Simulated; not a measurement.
**Saddle-point search, with input and output: Si$_{2}$PH$_{9}$ (part 2 of 2)**

Continued. System: Si$_{2}$PH$_{9}$. Method: RKS PBE0-D4/def2-SVP. Some settings of this run were made unusual or wrong on purpose.

Geometry of the input (Å):
```
Si -0.4621  -0.2978  -0.7485
H  1.6913  0.2284  -0.1635
H  0.0788  -0.6073  -2.0730
H  -1.9017  -0.0741  -1.0492
Si -0.1895  -1.6786  1.0841
H  1.3273  1.5381  0.4008
P  0.0892  1.8190  -0.2317
H  0.2227  -0.9638  2.2928
H  -1.4679  -2.3340  1.3810
H  0.7733  -2.7450  0.8181
H  -0.8640  2.8940  -0.3115
H  0.7025  2.2211  -1.3994
```

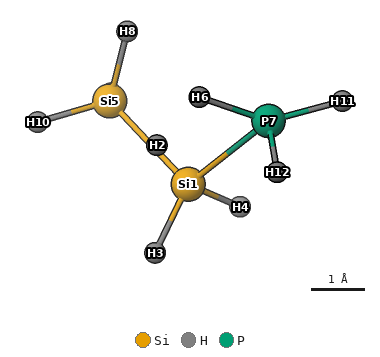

*The geometry at step 10 of the log (ball-and-stick view, seen at a tilt; atoms are numbered from 1 in the order of the input).*

**Trajectory as extended XYZ, continued**
```
12
Properties=species:S:1:pos:R:3:forces:R:3 step=3 energy=-25169.07592
Si   -0.4189   -0.2894   -0.7674    0.6141   0.0325   0.1746
H     1.4722    0.1771   -0.2014   -0.2401  -0.2561  -0.2524
H     0.1245   -0.7122   -2.0873   -0.0332  -0.1602  -0.0919
H    -1.8926   -0.0870   -1.0401   -0.1609   0.0000  -0.0860
Si   -0.1747   -1.6813    1.0753   -0.1386  -0.0070  -0.0378
H     1.3203    1.5453    0.5077   -0.3224   0.1185  -0.0405
P     0.1045    1.8509   -0.2584   -0.0705  -0.0114   0.2184
H     0.2372   -0.8863    2.2658    0.0621   0.0966   0.0475
H    -1.4824   -2.3328    1.3880   -0.0630  -0.0890   0.0859
H     0.8222   -2.7445    0.7871    0.1235  -0.0490  -0.0256
H    -0.8667    2.9435   -0.2136    0.1309   0.2025   0.0323
H     0.7542    2.2168   -1.4556    0.0981   0.1226  -0.0245
12
Properties=species:S:1:pos:R:3:forces:R:3 step=4 energy=-25169.11593
Si   -0.3946   -0.2777   -0.7651   -0.0355  -0.0606  -0.2347
H     1.4245    0.2054   -0.2087    0.0331  -0.1474  -0.0239
H     0.1393   -0.7657   -2.0797   -0.0476  -0.0486   0.0720
H    -1.8853   -0.0940   -1.0558    0.1209  -0.0755  -0.0356
Si   -0.1743   -1.6782    1.0784   -0.0841  -0.0166   0.1058
H     1.3038    1.4003    0.4789    0.0112  -0.1073  -0.1671
P     0.0829    1.8746   -0.2457   -0.2883   0.5176   0.1548
H     0.2493   -0.8514    2.2584   -0.0006  -0.0779  -0.0731
H    -1.4877   -2.3383    1.4028    0.1438   0.0168   0.0221
H     0.8448   -2.7332    0.7769   -0.0335   0.0764   0.0558
H    -0.8728    2.9987   -0.2104    0.1702  -0.0798  -0.0593
H     0.7700    2.2594   -1.4299    0.0103   0.0029   0.1832
12
Properties=species:S:1:pos:R:3:forces:R:3 step=5 energy=-25169.14043
Si   -0.3836   -0.2740   -0.7727   -0.0783  -0.2286  -0.2882
H     1.3923    0.1729   -0.2337   -0.0115  -0.0576  -0.0215
H     0.1411   -0.7978   -2.0817   -0.0497  -0.0105   0.0987
H    -1.8759   -0.1069   -1.0765    0.1478  -0.0345  -0.0148
Si   -0.1758   -1.6731    1.0784   -0.0802  -0.0234   0.1158
H     1.2904    1.3811    0.4720   -0.0526   0.0182  -0.1093
P     0.0678    1.8895   -0.2358   -0.1160   0.4134   0.0511
H     0.2534   -0.8411    2.2551   -0.0172  -0.0889  -0.0871
H    -1.4820   -2.3438    1.4151    0.1597   0.0331   0.0122
H     0.8548   -2.7215    0.7823   -0.0610   0.0935   0.0535
H    -0.8620    3.0344   -0.1965    0.2140  -0.1037   0.0117
H     0.7794    2.2802   -1.4060   -0.0550  -0.0110   0.1779
12
Properties=species:S:1:pos:R:3:forces:R:3 step=6 energy=-25169.16458
Si   -0.3713   -0.2761   -0.7948   -0.2363  -0.3664  -0.2736
H     1.3509    0.1476   -0.2552    0.0123   0.0815  -0.0152
H     0.1402   -0.8542   -2.0882    0.0144   0.0252   0.1021
H    -1.8583   -0.1307   -1.1228    0.1331   0.0209   0.0142
Si   -0.1833   -1.6609    1.0784   -0.0182  -0.0362   0.0935
H     1.2752    1.3358    0.4374   -0.0710   0.0453  -0.0014
P     0.0373    1.9096   -0.2180    0.1248   0.2959  -0.0049
H     0.2582   -0.8324    2.2503   -0.0299  -0.0249  -0.0610
H    -1.4666   -2.3535    1.4421    0.0907   0.0362  -0.0097
H     0.8644   -2.6948    0.7960   -0.0518   0.0571   0.0187
H    -0.8308    3.0926   -0.1665    0.1270  -0.1014   0.0711
H     0.7840    2.3170   -1.3586   -0.0951  -0.0330   0.0663
12
Properties=species:S:1:pos:R:3:forces:R:3 step=7 energy=-25169.17996
Si   -0.3759   -0.2909   -0.8145   -0.0612  -0.2226  -0.0886
H     1.3457    0.1631   -0.2935   -0.0592  -0.0045   0.0084
H     0.1552   -0.8891   -2.0849    0.0041  -0.0130   0.0073
H    -1.8503   -0.1359   -1.1532    0.0394   0.0160  -0.0164
Si   -0.1895   -1.6521    1.0808    0.0190  -0.0038  -0.0039
H     1.2599    1.3098    0.4341   -0.0457   0.1173  -0.0155
P     0.0278    1.9126   -0.2058    0.1351   0.0437   0.0301
H     0.2534   -0.8187    2.2430   -0.0126   0.0351  -0.0078
H    -1.4569   -2.3536    1.4589   -0.0074   0.0074   0.0001
H     0.8620   -2.6782    0.8048    0.0011  -0.0002   0.0053
H    -0.8011    3.1102   -0.1273    0.0111   0.0271   0.0918
H     0.7696    2.3229   -1.3424   -0.0238  -0.0026  -0.0109
12
Properties=species:S:1:pos:R:3:forces:R:3 step=8 energy=-25169.18577
Si   -0.3843   -0.3058   -0.8350    0.0133  -0.0752   0.0801
H     1.3274    0.1683   -0.2906    0.0144  -0.0128  -0.0222
H     0.1675   -0.9239   -2.0842    0.0246  -0.0108  -0.0323
H    -1.8461   -0.1457   -1.1929   -0.0286   0.0241  -0.0246
Si   -0.1915   -1.6417    1.0816    0.0275   0.0376  -0.0775
H     1.2661    1.2782    0.4019   -0.0067  -0.0060   0.0180
P     0.0200    1.9168   -0.1913    0.0470  -0.0673   0.0879
H     0.2495   -0.7918    2.2301   -0.0059   0.0523   0.0131
H    -1.4485   -2.3481    1.4708   -0.0620  -0.0183   0.0170
H     0.8646   -2.6616    0.8109    0.0279  -0.0279   0.0053
H    -0.7835    3.1250   -0.0759   -0.0359   0.0653   0.0165
H     0.7588    2.3302   -1.3255   -0.0157   0.0389  -0.0813
12
Properties=species:S:1:pos:R:3:forces:R:3 step=9 energy=-25169.18879
Si   -0.3853   -0.3147   -0.8435    0.0194  -0.0236   0.0641
H     1.3227    0.1670   -0.3021    0.0224  -0.0051   0.0039
H     0.1784   -0.9423   -2.0844    0.0072   0.0008  -0.0186
H    -1.8418   -0.1458   -1.2151   -0.0261   0.0107  -0.0171
Si   -0.1916   -1.6369    1.0820    0.0081   0.0357  -0.0723
H     1.2663    1.2506    0.3942    0.0089  -0.0001  -0.0290
P     0.0171    1.9169   -0.1790    0.0169  -0.0494   0.0634
H     0.2449   -0.7691    2.2203   -0.0056   0.0284   0.0029
H    -1.4476   -2.3434    1.4787   -0.0381  -0.0092   0.0118
H     0.8686   -2.6553    0.8169    0.0169  -0.0172   0.0184
H    -0.7736    3.1346   -0.0466   -0.0296   0.0144   0.0108
H     0.7419    2.3385   -1.3214   -0.0003   0.0146  -0.0383
12
Properties=species:S:1:pos:R:3:forces:R:3 step=10 energy=-25169.19128
Si   -0.3849   -0.3246   -0.8510    0.0517   0.0408   0.0189
H     1.3284    0.1623   -0.3155   -0.0095   0.0034   0.0014
H     0.1880   -0.9543   -2.0883   -0.0111   0.0065  -0.0053
H    -1.8368   -0.1427   -1.2366   -0.0059  -0.0022   0.0035
Si   -0.1942   -1.6329    1.0798   -0.0074   0.0104  -0.0134
H     1.2782    1.2389    0.3775    0.0251  -0.0204  -0.0114
P     0.0172    1.9117   -0.1633   -0.0065  -0.0353  -0.0122
H     0.2342   -0.7418    2.2056   -0.0086  -0.0029  -0.0096
H    -1.4520   -2.3368    1.4857    0.0066   0.0111  -0.0057
H     0.8719   -2.6519    0.8326   -0.0076   0.0035   0.0228
H    -0.7711    3.1311   -0.0070    0.0002  -0.0211  -0.0021
H     0.7209    2.3411   -1.3195   -0.0270   0.0062   0.0133
12
Properties=species:S:1:pos:R:3:forces:R:3 step=11 energy=-25169.19296
Si   -0.3758   -0.3319   -0.8613    0.0207   0.0419  -0.0172
H     1.3295    0.1568   -0.3332    0.0194  -0.0093  -0.0144
H     0.1931   -0.9623   -2.1013   -0.0081   0.0066   0.0107
H    -1.8264   -0.1429   -1.2504    0.0036  -0.0020   0.0119
Si   -0.1972   -1.6252    1.0769   -0.0007  -0.0168   0.0284
H     1.2970    1.2240    0.3640   -0.0201   0.0149  -0.0359
P     0.0202    1.9011   -0.1475   -0.0134  -0.0082  -0.0176
H     0.2208   -0.7146    2.1917   -0.0066  -0.0115  -0.0090
H    -1.4567   -2.3242    1.4869    0.0094   0.0154  -0.0124
H     0.8729   -2.6471    0.8585   -0.0132   0.0093   0.0148
H    -0.7683    3.1176    0.0328    0.0027  -0.0280   0.0070
H     0.6909    2.3487   -1.3171    0.0065  -0.0120   0.0337
12
Properties=species:S:1:pos:R:3:forces:R:3 step=12 energy=-25169.19463
Si   -0.3674   -0.3299   -0.8643    0.0101   0.0004   0.0076
H     1.3445    0.1590   -0.3564   -0.0032   0.0082   0.0034
H     0.1898   -0.9620   -2.1076    0.0001  -0.0023  -0.0051
H    -1.8225   -0.1489   -1.2404   -0.0045   0.0031   0.0004
Si   -0.1974   -1.6215    1.0793    0.0040   0.0048  -0.0092
H     1.3033    1.2255    0.3508    0.0011  -0.0024  -0.0030
P     0.0203    1.8952   -0.1471    0.0163  -0.0266  -0.0010
H     0.2143   -0.7136    2.1970   -0.0007   0.0065   0.0044
H    -1.4651   -2.3107    1.4748   -0.0085   0.0022  -0.0009
H     0.8686   -2.6490    0.8767    0.0001  -0.0064   0.0045
H    -0.7786    3.1000    0.0471   -0.0104   0.0009   0.0083
H     0.6901    2.3559   -1.3099   -0.0043   0.0117  -0.0095
12
Properties=species:S:1:pos:R:3:forces:R:3 step=13 energy=-25169.19519
Si   -0.3608   -0.3320   -0.8671    0.0023   0.0058  -0.0109
H     1.3530    0.1583   -0.3659    0.0037   0.0011  -0.0070
H     0.1910   -0.9647   -2.1131    0.0001   0.0004   0.0041
H    -1.8176   -0.1497   -1.2397    0.0033  -0.0022   0.0009
Si   -0.1975   -1.6183    1.0796   -0.0013  -0.0037   0.0098
H     1.3127    1.2254    0.3425    0.0005  -0.0031   0.0018
P     0.0238    1.8893   -0.1457   -0.0076   0.0079  -0.0027
H     0.2118   -0.7069    2.1963   -0.0003  -0.0031  -0.0053
H    -1.4726   -2.2979    1.4704    0.0043   0.0060  -0.0015
H     0.8635   -2.6538    0.8886   -0.0055   0.0025   0.0032
H    -0.7875    3.0843    0.0650    0.0090  -0.0104  -0.0013
H     0.6801    2.3659   -1.3109   -0.0084  -0.0011   0.0088
12
Properties=species:S:1:pos:R:3:forces:R:3 step=14 energy=-25169.19554
Si   -0.3533   -0.3351   -0.8745   -0.0036  -0.0093   0.0054
H     1.3585    0.1632   -0.3825    0.0052  -0.0067  -0.0013
H     0.1981   -0.9731   -2.1179    0.0025  -0.0007  -0.0007
H    -1.8100   -0.1561   -1.2478    0.0004   0.0001  -0.0019
Si   -0.1978   -1.6129    1.0802   -0.0012   0.0025  -0.0073
H     1.3166    1.2183    0.3346    0.0024   0.0034  -0.0017
P     0.0214    1.8836   -0.1389   -0.0031   0.0088   0.0032
H     0.2180   -0.6985    2.1917    0.0025   0.0008  -0.0003
H    -1.4802   -2.2767    1.4724   -0.0011   0.0013   0.0018
H     0.8532   -2.6599    0.8993   -0.0017  -0.0014   0.0006
H    -0.7926    3.0729    0.0866   -0.0038   0.0003   0.0018
H     0.6680    2.3742   -1.3032    0.0015   0.0010   0.0004
12
Properties=species:S:1:pos:R:3:forces:R:3 step=15 energy=-25169.19575
Si   -0.3457   -0.3396   -0.8798    0.0026   0.0092  -0.0005
H     1.3634    0.1667   -0.3879   -0.0021   0.0014  -0.0005
H     0.2137   -0.9806   -2.1182    0.0002  -0.0015  -0.0035
H    -1.7999   -0.1630   -1.2628   -0.0004  -0.0006   0.0010
Si   -0.1984   -1.6086    1.0800    0.0005  -0.0088   0.0046
H     1.3174    1.2177    0.3299    0.0003  -0.0004   0.0002
P     0.0155    1.8808   -0.1329    0.0004  -0.0065  -0.0044
H     0.2433   -0.6959    2.1830    0.0005  -0.0021  -0.0012
H    -1.4904   -2.2458    1.4854    0.0036   0.0026  -0.0001
H     0.8309   -2.6772    0.8973   -0.0045   0.0029   0.0026
H    -0.8043    3.0635    0.1031   -0.0032   0.0024   0.0004
H     0.6543    2.3821   -1.2971    0.0021   0.0014   0.0014
12
Properties=species:S:1:pos:R:3:forces:R:3 step=16 energy=-25169.19580
Si   -0.3422   -0.3399   -0.8825    0.0005  -0.0005   0.0004
H     1.3653    0.1685   -0.3874    0.0001   0.0006   0.0000
H     0.2197   -0.9792   -2.1208   -0.0001  -0.0004  -0.0003
H    -1.7967   -0.1676   -1.2671   -0.0002   0.0001   0.0000
Si   -0.1974   -1.6072    1.0797    0.0004  -0.0009   0.0008
H     1.3137    1.2189    0.3343   -0.0002   0.0001  -0.0003
P     0.0123    1.8782   -0.1334    0.0002   0.0001   0.0004
H     0.2619   -0.6976    2.1781   -0.0006  -0.0011  -0.0010
H    -1.4945   -2.2277    1.4943    0.0016   0.0009  -0.0007
H     0.8174   -2.6889    0.8942   -0.0016   0.0014   0.0006
H    -0.8142    3.0564    0.1033    0.0004  -0.0005   0.0000
H     0.6546    2.3861   -1.2927   -0.0004   0.0001   0.0001
```

**What the run reported**

```csv
quantity,value
outcome,converged
total energy,−25169.1958 eV
mean-field energy,−25168.9396 eV
dispersion energy,−0.2562 eV
largest force (length of the vector) at the end,0.002 eV/Å
dipole moment,2.19 D
hardware,"4 threads of Intel Xeon @ 2.50GHz, 15 GiB of memory available, shared host"
wall time,2.3 min (CPU time 8.2 min)
peak memory,0.54 GiB
```

A setting was made wrong on purpose: no mode guess. The program still converged; that alone doesn't make its numbers results for the intended system. The program could not tell the order of the saddle point.
